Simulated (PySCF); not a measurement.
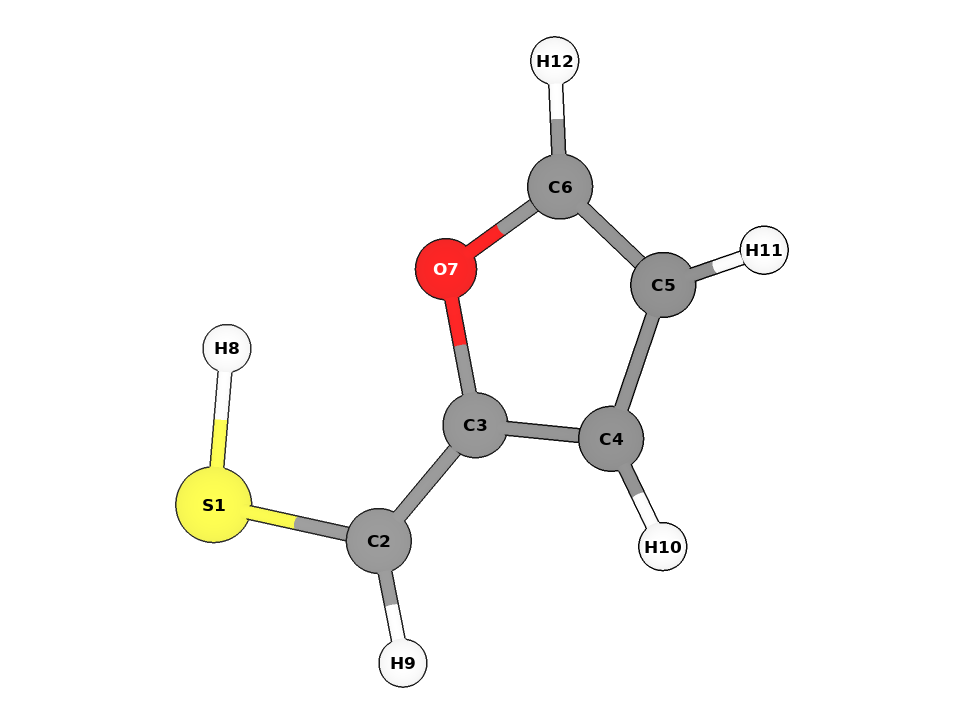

The species is neutral and a spin doublet. The computed structure is the end point of a GFN2-xTB optimisation. No frequency run is at hand to confirm it as a minimum. Level of theory: UKS B3LYP, pcH-1 on C H O S, non-relativistic (PySCF 2.14.0). Fermi-contact and spin-dipolar terms alone, no spin-orbit part.

### Which nucleus has the largest dipolar (anisotropic) hyperfine coupling?

13C at C2: principal values −49.3, −48.0, 97.4 MHz.

List the isotropic and dipolar parts for the nuclei with the largest dipolar parts, one of each equivalent set.

| atom | isotope | a_iso (MHz) | dipolar part (MHz) |
| --- | --- | --- | --- |
| C2 | 13C | 55.1 | −49.3, −48.0, 97.4 |
| C4 | 13C | 31.8 | −27.8, −27.7, 55.5 |
| C6 | 13C | 27.0 | −26.5, −25.1, 51.6 |
| S1 | 33S | 4.4 | −16.7, −13.0, 29.7 |
| C3 | 13C | −41.1 | −23.4, 9.5, 13.9 |
| H9 | 1H | −38.1 | −21.8, −1.3, 23.1 |
| C5 | 13C | −24.0 | −14.9, 7.0, 7.8 |
| O7 | 17O | −3.6 | −14.5, 6.3, 8.2 |

Run time: the PySCF run behind this (12 atoms in its input) took 50 s of wall time on one thread of Arm Neoverse V1, with a peak memory of 0.91 GiB. The host was shared with other jobs, which can slow a run.
